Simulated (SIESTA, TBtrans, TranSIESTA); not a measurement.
# Green-function transport: 5 atomic layers of GaP(001), P-terminated, between Fe(100) leads, part 2 of 4

How much does the conductance of 5 atomic layers of GaP(001), P-terminated, between Fe(100) leads change when one lead's moments are turned? The current runs along the third cell vector; the first and last atoms are layers of the leads.

SIESTA 5.4.2, TranSIESTA 5.4.2 and TBtrans 5.4.2; LDA, numerical atomic orbitals (SZP), PseudoDojo norm-conserving files converted to PSML; Green functions with half-infinite leads (the session's first sound run).

So far. Step 2 (Bulk run of the lead): SIESTA lists orbital radii in bohr. The longest on the lead's atoms, 6.52 bohr, is 3.45 Å, so two such orbitals overlap up to 6.90 Å; the nearest atoms of layers two apart are 10.11 Å apart. The projectors of the pseudopotentials let the Hamiltonian reach a little farther than the overlap.

## 3. Self-consistent junction, 0 V, case parallel

This step: LDA, numerical atomic orbitals (SZP), PseudoDojo norm-conserving files converted to PSML; open system by non-equilibrium Green functions (TranSIESTA 5.4.2).

The scattering region is made self-consistent with the leads attached; the density comes from a contour in the complex plane, and the charge is free to flow in or out.

Contents of DEV.fdf:

```
SystemLabel DEV
NumberOfAtoms 39
NumberOfSpecies 3
%block ChemicalSpeciesLabel
  1 26 Fe
  2 15 P
  3 31 Ga
%endblock ChemicalSpeciesLabel
LatticeConstant 1.0 Ang
%block LatticeVectors
  4.002224 0.000000 0.000000
  0.000000 4.002224 0.000000
  0.000000 0.000000 30.910825
%endblock LatticeVectors
AtomicCoordinatesFormat Ang
%block AtomicCoordinatesAndAtomicSpecies
  0.000000 0.000000 0.707500 1
  2.001112 2.001112 0.707500 1
  2.001112 0.000000 2.122500 1
  0.000000 2.001112 2.122500 1
  0.000000 0.000000 3.537500 1
  2.001112 2.001112 3.537500 1
  2.001112 0.000000 4.952500 1
  0.000000 2.001112 4.952500 1
  0.000000 0.000000 6.367500 1
  2.001112 2.001112 6.367500 1
  2.001112 0.000000 7.782500 1
  0.000000 2.001112 7.782500 1
  0.000000 0.000000 9.197500 1
  2.001112 2.001112 9.197500 1
  2.001112 0.000000 10.612500 1
  0.000000 2.001112 10.612500 1
  0.000000 0.000000 12.060412 2
  2.001112 0.000000 13.404162 3
  2.001112 2.001112 14.747912 2
  0.000000 2.001112 16.091662 3
  0.000000 0.000000 17.435412 2
  2.001112 0.000000 18.883325 1
  0.000000 2.001112 18.883325 1
  0.000000 0.000000 20.298325 1
  2.001112 2.001112 20.298325 1
  2.001112 0.000000 21.713325 1
  0.000000 2.001112 21.713325 1
  0.000000 0.000000 23.128325 1
  2.001112 2.001112 23.128325 1
  2.001112 0.000000 24.543325 1
  0.000000 2.001112 24.543325 1
  0.000000 0.000000 25.958325 1
  2.001112 2.001112 25.958325 1
  2.001112 0.000000 27.373325 1
  0.000000 2.001112 27.373325 1
  0.000000 0.000000 28.788325 1
  2.001112 2.001112 28.788325 1
  2.001112 0.000000 30.203325 1
  0.000000 2.001112 30.203325 1
%endblock AtomicCoordinatesAndAtomicSpecies
%block DM.InitSpin
  1 2.50
  2 2.50
  3 2.50
  4 2.50
  5 2.50
  6 2.50
  7 2.50
  8 2.50
  9 2.50
  10 2.50
  11 2.50
  12 2.50
  13 2.50
  14 2.50
  15 2.50
  16 2.50
  22 2.50
  23 2.50
  24 2.50
  25 2.50
  26 2.50
  27 2.50
  28 2.50
  29 2.50
  30 2.50
  31 2.50
  32 2.50
  33 2.50
  34 2.50
  35 2.50
  36 2.50
  37 2.50
  38 2.50
  39 2.50
%endblock DM.InitSpin
XC.Functional LDA
XC.Authors PW92
PAO.BasisSize SZP
PAO.EnergyShift 0.01 Ry
PAO.SplitNorm 0.15
Mesh.Cutoff 300 Ry
ElectronicTemperature 300 K
Spin polarized
MaxSCFIterations 200
SCF.MustConverge true
SCF.DM.Tolerance 0.002
SCF.H.Tolerance 0.03 eV
TS.SCF.DM.Tolerance 0.0001
TS.SCF.H.Tolerance 2.205e-04 Ry
SCF.Mixer.Method Pulay
SCF.Mixer.Weight 0.05
SCF.Mixer.History 10
WriteMullikenPop 1
%block kgrid.MonkhorstPack
  6 0 0 0.0
  0 6 0 0.0
  0 0 2 0.0
%endblock kgrid.MonkhorstPack
%block TS.Elecs
  Left
  Right
%endblock TS.Elecs
%block TS.Elec.Left
  HS ELEC.TSHS
  DM-init bulk
  chemical-potential Left
  semi-inf-direction -A3
  electrode-position 1
  bulk true
  Eta 0.0001 eV
  Out-of-core true
  tbt.Out-of-core false
%endblock TS.Elec.Left
%block TS.Elec.Right
  HS ELEC.TSHS
  DM-init bulk
  chemical-potential Right
  semi-inf-direction +A3
  electrode-position end -1
  bulk true
  Eta 0.0001 eV
  Out-of-core true
  tbt.Out-of-core false
%endblock TS.Elec.Right
%block TS.ChemPots
  Left
  Right
%endblock TS.ChemPots
%block TS.ChemPot.Left
  mu V/2
  contour.eq
    begin
      C-Left
      T-Left
    end
%endblock TS.ChemPot.Left
%block TS.Contour.C-Left
  part circle
  from -110.0 eV + V/2 to -10 kT + V/2
  points 40
  method g-legendre
%endblock TS.Contour.C-Left
%block TS.Contour.T-Left
  part tail
  from prev to inf
  points 10
  method g-fermi
%endblock TS.Contour.T-Left
%block TS.ChemPot.Right
  mu -V/2
  contour.eq
    begin
      C-Right
      T-Right
    end
%endblock TS.ChemPot.Right
%block TS.Contour.C-Right
  part circle
  from -110.0 eV - V/2 to -10 kT - V/2
  points 40
  method g-legendre
%endblock TS.Contour.C-Right
%block TS.Contour.T-Right
  part tail
  from prev to inf
  points 10
  method g-fermi
%endblock TS.Contour.T-Right
TS.Elecs.Neglect.Principal true
TS.Contours.Eq.Pole 2.5 eV
%block TS.Contours.nEq
  neq
%endblock TS.Contours.nEq
%block TS.Contour.nEq.neq
  part line
  from -|V|/2 - 5 kT to |V|/2 + 5 kT
  delta 0.02 eV
  method mid-rule
%endblock TS.Contour.nEq.neq
Diag.ParallelOverK true
SaveElectrostaticPotential true
DM.UseSaveDM true
SolutionMethod transiesta
TS.Voltage 0 eV
TS.SCF.dQ.Converge false
TS.Contours.nEq.Eta 0.005 eV
```

Launch:

```console
OMP_NUM_THREADS=1 mpirun -n 4 siesta DEV.fdf > parallel.scf0.out
```

The program printed:

```text
[the stored log is cut in its middle, and the cycles with open boundaries fall in the cut; a charge line ahead of the cut is that of the start]
[set-up: chosen lines alone; mixer, timer, moment and ruler lines and repeats of a warning are left out throughout]
                           *  WELCOME TO SIESTA  *
reinit: Reading from file DEV.fdf
reinit: System Label: DEV
Semicore shell(s) with  8 electrons included in the valence for Fe
Semicore shell(s) with 10 electrons included in the valence for Ga
# WARNING: This information might be incomplete!
siesta: System type = bulk
initatomlists: Number of atoms, orbitals, and projectors:     39   497   702
redata: Spin configuration                          = collinear
redata: Mesh Cutoff                                 =   300.0000 Ry
redata: Max. number of SCF Iter                     =      200
Total number of electrons:   585.000000
siesta: k-grid: Number of k-points = 46
Electrode: Left has very few k-points in the semi-infinite direction, at least 20 is recommended.
ts: Voltage                                         =    0.0000 Volts
ts: Electronic temperature                          =  300.000000 K
ts: Solution method                                 =    BTD
ts:           >> Electrodes <<
ts: >> Left
ts:   Semi-infinite direction for electrode         = negative wrt. E3
ts:   Chemical shift                                =    0.000000 eV
ts:   Electronic temperature                        =  300.000000 K
ts:   Bulk H, S in electrode region                 =    T
ts: >> Right
ts:   Semi-infinite direction for electrode         = positive wrt. E3
ts:   Chemical shift                                =    0.000000 eV
ts:   Electronic temperature                        =  300.000000 K
ts:   Bulk H, S in electrode region                 =    T
ts:            >> Residual contour <<
ts:    Number of poles                              =   16
ts:          >> Equilibrium contour <<
 Left principal cell is perfect!
 Right principal cell is perfect!
Attempting to read DM, EDM from TSDE file... Failed...
Attempting to read DM from file... Failed...
transiesta: Initialization run using siesta
InitMesh: MESH = 48 x 48 x 324 = 746496
InitMesh: Mesh cutoff (required, used) =   300.000   303.648 Ry
[...]
iscf     Eharris(eV)        E_KS(eV)     FreeEng(eV)     dDmax    Ef(eV) dHmax(eV)
   scf:    1  -120158.594577  -120447.987326  -120448.067022  0.913110 -2.480837 73.311162
   scf:    2  -111065.758183  -117512.892799  -117512.977408  0.333132 -1.613584584.190286
   scf:    3  -120708.880060  -120490.802148  -120490.889337  0.337169 -2.752778 26.548292
   scf:    4  -120303.810784  -120464.220878  -120464.289890  0.171774 -2.771118 60.421208
   scf:    5  -120482.741254  -120512.901521  -120512.986065  0.061662 -2.854184 33.953125
   scf:    6  -120471.936844  -120501.707261  -120501.793165  0.042490 -2.967251 49.948350
   scf:    7  -120521.450588  -120521.440246  -120521.527849  0.034436 -3.086168 29.652434
   scf:    8  -120537.307602  -120531.087089  -120531.175934  0.045064 -3.900089 28.762779
   scf:    9  -120528.550423  -120532.870173  -120532.957104  0.052045 -4.218240 27.187707
   scf:   10  -120538.243718  -120539.263730  -120539.349445  0.051768 -4.572701  4.966275
   scf:   11  -120537.949756  -120539.232100  -120539.318962  0.018093 -4.598391  7.298376
   scf:   12  -120539.644809  -120539.622141  -120539.708528  0.011491 -4.609738  1.270236
   scf:   13  -120539.640534  -120539.650464  -120539.736784  0.004487 -4.625982  1.416544
   scf:   14  -120539.741498  -120539.715822  -120539.802508  0.013243 -4.628914  1.852715
   scf:   15  -120539.750355  -120539.734440  -120539.821205  0.001240 -4.628033  1.274178
   scf:   16  -120539.759822  -120539.748805  -120539.835719  0.001139 -4.629159  0.679864
   scf:   17  -120539.792472  -120539.771778  -120539.858808  0.004108 -4.610131  0.504865
   scf:   18  -120539.765878  -120539.770621  -120539.857674  0.001084 -4.620838  0.553786
   scf:   19  -120539.817182  -120539.795386  -120539.881918  0.006733 -4.602437  0.213456
   scf:   20  -120539.797145  -120539.796352  -120539.882772  0.000325 -4.601837  0.091549
   scf:   21  -120539.797459  -120539.796954  -120539.883286  0.000354 -4.602436  0.103192
   scf:   22  -120539.799005  -120539.797986  -120539.884186  0.000541 -4.602531  0.116841
   scf:   23  -120539.801371  -120539.799706  -120539.885604  0.001126 -4.604051  0.222684
   scf:   24  -120539.800623  -120539.800195  -120539.886044  0.000285 -4.604054  0.185864
   scf:   25  -120539.803744  -120539.801969  -120539.887544  0.001054 -4.604749  0.112529
   scf:   26  -120539.806945  -120539.804461  -120539.889451  0.001732 -4.600412  0.094320
   scf:   27  -120539.807244  -120539.805861  -120539.890360  0.001384 -4.599956  0.057433
   scf:   28  -120539.806565  -120539.806210  -120539.890553  0.000454 -4.599868  0.083432
   scf:   29  -120539.806680  -120539.806445  -120539.890708  0.000300 -4.599880  0.066144
   scf:   30  -120539.806874  -120539.806661  -120539.890855  0.000353 -4.599021  0.054521
   scf:   31  -120539.806949  -120539.806807  -120539.890960  0.000260 -4.599317  0.032897
   scf:   32  -120539.807225  -120539.807014  -120539.891078  0.000342 -4.599059  0.014143
SCF Convergence by DM+H criterion
max |DM_out - DM_in|         :  
[... cut ...]
[...]
transiesta: Charge distribution, target =    585.00000
Total charge                  [Q]  :    328.50852    256.49259    585.00111
Device                        [D]  :    110.73531     89.28103
Left                          [E1] :   108.18045     82.88614
Left                 / device [C1] :     0.49481      0.48060
Right                         [E2] :   108.18045     82.88614
Right                / device [C2] :     0.45835      0.48442
Other                         [O]  :      0.45914      0.47427
Excess charge                [dQ]  :  1.11152E-03
[...]
siesta: Final energy (eV):
siesta:  Band Struct. =  -20265.779174
siesta:       Kinetic =   57198.180362
siesta:       Hartree =  142605.096100
siesta:         Edftu =       0.000000
siesta:       Eso     =       0.000000
siesta:    Ext. field =       0.000000
siesta:         Exch. =  -16219.784485
siesta:         Corr. =   -1363.201454
siesta:     Bulk bias =       0.000000
siesta:   Exch.-corr. =  -17582.985939
siesta:  Ion-electron = -345301.303201
siesta:       Ion-ion =   42540.129186
siesta:       Ekinion =       0.000000
siesta: D3 dispersion =       0.000000
siesta:         Total = -120540.883492
ts:         E-dN  =       0.000000
ts:     Band Stru =   -6358.574592
ts:       Kinetic =   19399.712249
ts:      Ion-elec = -340422.071305
ts:         Total = -153460.119710
siesta:         Fermi =      -4.599059
[...]
WARNING: BASIS_ENTHALPY and BASIS_HARRIS_ENTHALPY files are deprecated. They will be removed in future releases.
[...]
Job completed
Job completed
```

It took 19 min on 4 MPI ranks of Intel Xeon Platinum 8259CL at 2.50GHz (Skylake/Cascade Lake), shared host; peak memory 1.5 GiB.

This step gave:

* orbitals: 497
* excess charge of the open region: 0.00111 e

Mulliken moment by element, in μB:

| element | atoms | mean | spread (r.m.s.) | least | largest |
| --- | --- | --- | --- | --- | --- |
| Fe | 34 | 2.12 | 0.05 | 2.05 | 2.26 |
| P | 3 | -0.05 | 0.04 | -0.08 | 0.01 |
| Ga | 2 | -0.02 | 0.00 | -0.02 | -0.02 |

The atoms farthest from the mean of their element:

| atom | x, y, z (Å) | Mulliken moment (μB) |
| --- | --- | --- |
| Fe22 | 2.00, 0.00, 18.88 | 2.26 |
| Fe16 | 0.00, 2.00, 10.61 | 2.26 |
| Fe23 | 0.00, 2.00, 18.88 | 2.23 |
| Fe15 | 2.00, 0.00, 10.61 | 2.23 |
| Fe25 | 2.00, 2.00, 20.30 | 2.05 |
| Fe14 | 2.00, 2.00, 9.20 | 2.05 |
| Fe13 | 0.00, 0.00, 9.20 | 2.19 |
| P19 | 2.00, 2.00, 14.75 | 0.01 |

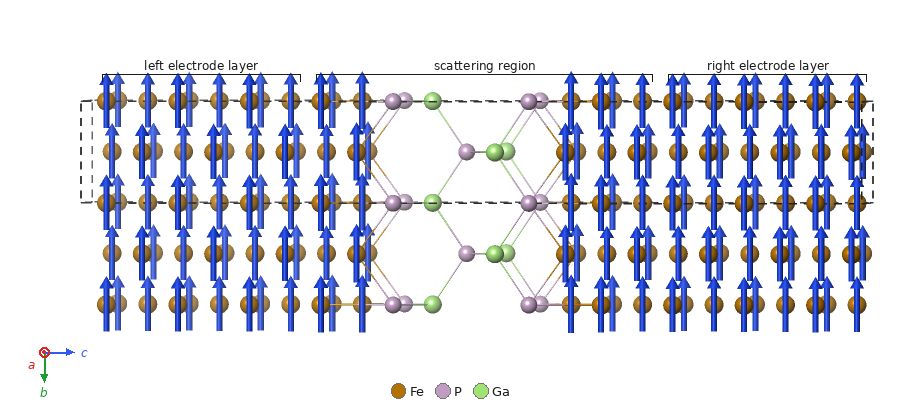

Mulliken moment as arrows, the longest 2.26 μB. Up and down stand for the sign. Arrows give size and sign along the axis of quantisation, drawn up and down the page. 1×2×1 cells are drawn. Some periodic images of atoms are drawn too.

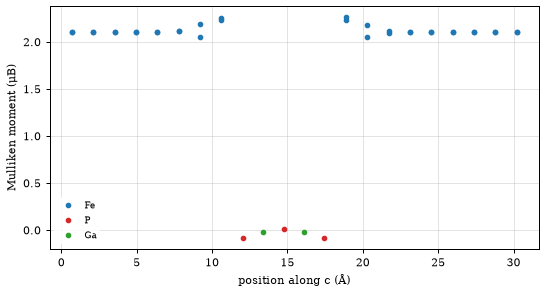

Mulliken moment along the cell.

The open region is not held to a fixed charge; it ends 0.0011 electron over neutrality, which is small. The largest force on an atom between the electrode layers and over 3 Å from them is 2.8 eV/Å, so this geometry lies well off its minimum at this level.

(Continued in part 3 of 4.)

[Logs are printed without paths, hosts, clocks, repeated set-up lines and the standing remarks that a program may print on its own settings, such as how far it seeks lower states.]

[Hosts, paths, dates, database ids (printed as entryN), source tags and the programs' standing remarks are cut or masked in the printed files.]

[The hand estimate by Mott's formula is printed only where it lies within 25 % of the full integral.]
